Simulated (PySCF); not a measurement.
C₅H₇N₂, charge +1, SMILES `C[n+]1ccccn1`.

Computed with PySCF, B3LYP/def2-SVP, geometry: GFN2-xTB. No frequency check shows the geometry to be a minimum.

The calculation's input:

```python
import numpy as np
from pyscf import gto, scf, dft
from pyscf.scf import atom_ks, atom_hf
from scipy.linalg import block_diag

def solve(mol, dm0=None, hcore=None):
    mf = (dft.UKS if mol.spin else dft.RKS)(mol, xc='b3lyp')
    mf.grids.level = 3
    mf = mf.density_fit(auxbasis='def2-universal-jkfit')
    mf.conv_tol, mf.max_cycle = 1e-8, 80
    if hcore is not None:
        mf.get_hcore = lambda *args: hcore
    mf.kernel(dm0)
    if not mf.converged:
        mf = mf.newton().run(mf.mo_coeff, mf.mo_occ, max_cycle=30)
    assert mf.converged, 'SCF not converged'
    return mf

mol = gto.M(atom='''
C     -2.27724    -0.03210     0.00108
N     -0.83703     0.01165    -0.00092
C     -0.17713     1.16753    -0.00171
C      1.21226     1.16569     0.00013
C      1.86264    -0.05814     0.00165
C      1.06384    -1.20599    -0.00049
N     -0.24628    -1.14347    -0.00118
H     -2.67673     0.46539    -0.88073
H     -2.58826    -1.07548     0.00192
H     -2.67375     0.46582     0.88927
H     -0.75492     2.08072    -0.00335
H      1.75520     2.09826     0.00059
H      2.93862    -0.12958     0.00434
H      1.47686    -2.20436    -0.00133
''', basis='def2-svp', charge=1, spin=0, verbose=4)
mf = solve(mol)
out = dict(e0=mf.e_tot, dm0=mf.make_rdm1(), c=mf.mo_coeff, occ=mf.mo_occ, eps=mf.mo_energy)
for name, dq, spin in [('cation', 1, 1), ('anion', -1, 1)]:
    ion = mol.copy().set(charge=mol.charge + dq, spin=spin).build()
    mi = solve(ion)
    if spin and dq > 0 and mol.nao < 130:
        c, _, stable, _ = mi.stability(return_status=True)
        if not stable:
            mi = solve(ion, mi.make_rdm1(c, mi.mo_occ))
    print(name, 'vertical energy change / eV', (mi.e_tot - mf.e_tot) * 27.211386)
    out.update({'e_' + name: mi.e_tot, 'dm_' + name: mi.make_rdm1(), 's2_' + name: mi.spin_square()[0], 'eps_' + name: mi.mo_energy, 'occ_' + name: mi.mo_occ})
# spherically averaged free atoms, for the promolecule
atm = atom_ks.get_atm_nrks(mol, xc='b3lyp')
pro = block_diag(*[(atm[a[0]][2] * atm[a[0]][3]) @ atm[a[0]][2].T for a in mol._atom])
np.savez('result.npz', pro=pro, **out)
```

Run with:

```sh
OMP_NUM_THREADS=1 python input.py
```

The run took 3.4 min on 1 thread of Intel(R) Xeon(R) Processor @ 2.50GHz (Skylake/Cascade Lake) (shared host), peak memory 0.66 GiB.

Partitions, critical points and surface values were worked out afterwards from this run's density.

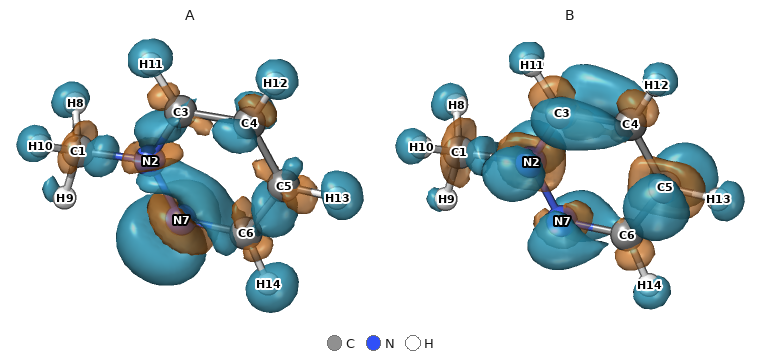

The two Fukui functions at ±0.03 e/Å³ (light blue positive, orange negative).

Q: Which panel is f⁻ (electron removed) and which f⁺ (electron added)?

A: A is f⁻, B is f⁺. f⁻ (Hirshfeld-condensed) is largest on N7 (0.29); the vertical ionisation energy is 15.84 eV (the stability of the dication's solution wasn't checked). f⁺ (Hirshfeld-condensed) is largest on C5 (0.15), N7 (0.12) and C3 (0.11); the vertical electron affinity is 5.36 eV (the stability of the neutral species's solution wasn't checked; rough: the basis has no diffuse functions).

Q: What chemical potential and hardness follow from the two energies?

A: μ = −(I + A)/2 = −10.60 eV and η = I − A = 10.49 eV.
